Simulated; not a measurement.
**C2H3F2GeN: density, localisation and related maps**

| atom | x (Å) | y (Å) | z (Å) |
| --- | --- | --- | --- |
| C | -0.5120 | -0.9595 | 0.8066 |
| Ge | 0.4774 | 0.0424 | -0.4864 |
| F | 2.1669 | -0.0204 | -0.1881 |
| F | 0.2712 | -0.5807 | -2.0728 |
| C | 0.0429 | 1.9069 | -0.6035 |
| N | -0.2638 | 3.0157 | -0.6241 |
| H | -0.3372 | -0.5453 | 1.7995 |
| H | -1.5751 | -0.9076 | 0.5717 |
| H | -0.1819 | -1.9978 | 0.7801 |

Geometry: PBE0-D4/def2-TZVP.

The calculation used RKS PBE0-D4/def2-TZVPP.

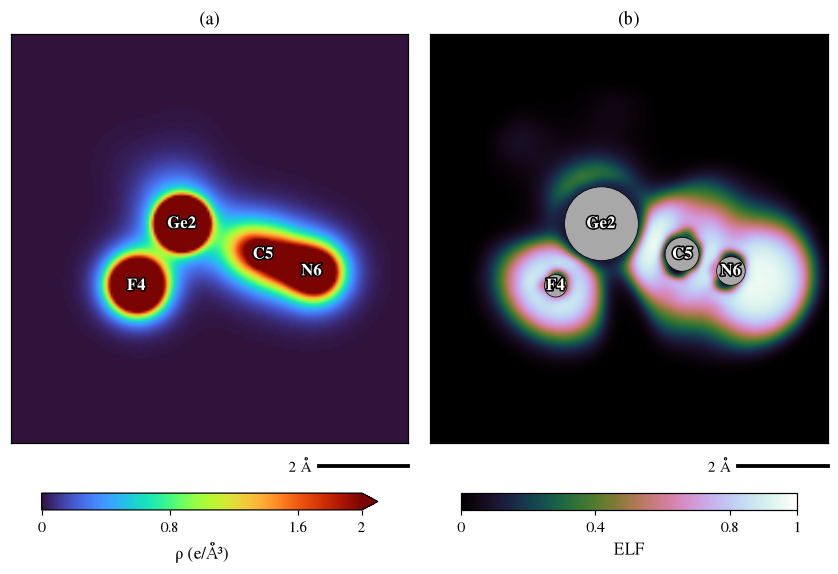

Figure 1. (a) total electron density; (b) ELF on the plane of atoms F4, Ge2 and C5. Grey discs cover the atomic cores in the ELF map.

**Describe what can be read from this map.**

The section cuts through Ge, F, C and N sites.
C–N (1.15 Å): ρ at the midpoint is about 3.8 e/Å³; the ELF peaks at about 0.85 between the atoms: a multiple bond.
Ge–F (1.72 Å): ρ is about 1 e/Å³ halfway; the ELF peaks at about 0.85 in the valence shell of F, 0.5 Å from its nucleus, and is about 0.25 at the midpoint.
C–Ge (1.92 Å): ρ is about 0.89 e/Å³ halfway; the ELF peaks at about 0.95 in the valence shell of C, 0.6 Å from its nucleus, and is about 0.60 at the midpoint.
The ELF also peaks beside F4 and N6, away from the bonds: lone-pair regions.

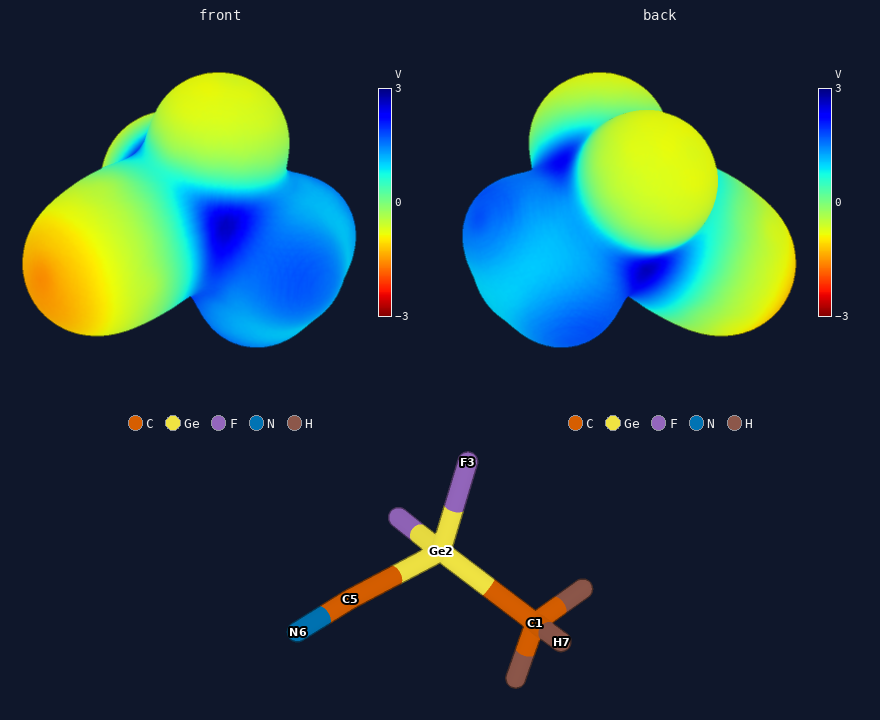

Figure 2. The electrostatic potential painted on the density surface at 0.002 e/bohr³, seen from the front and from behind; red is negative and blue positive. The bare structure is drawn below in the same view.

**Where is the surface potential most negative and most positive?**

The most negative region (about −1.5 V, or −35 kcal/mol for a unit charge) lies over N6, the most positive (about +2.5 V, or +58 kcal/mol for a unit charge) over Ge2. N6 is a likely acceptor of a hydrogen bond.

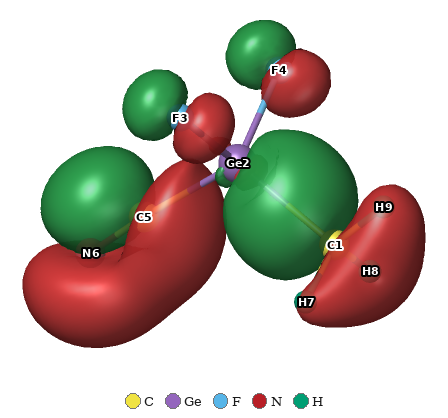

Figure 3. The HOMO at ±0.1 Å⁻³ᐟ² (green and red are the two phases), seen at a tilt.

**Describe this orbital and give its energy.**

It lies mainly on N6 (about 30 %), C5 (about 20 %), C1 (about 20 %) and Ge2 (about 10 %). Its energy is −10.35 eV.

Timing: the PBE0-D4/def2-TZVPP single point behind this (9 atoms in its input) took 3.4 s on 4 threads of Arm Neoverse V1. Launch command: `dft run in.yaml --threads 4 --pin off --events-out ev --progress --plain --max-ram 10444MiB`. The host was shared with other jobs. The program was a development build.
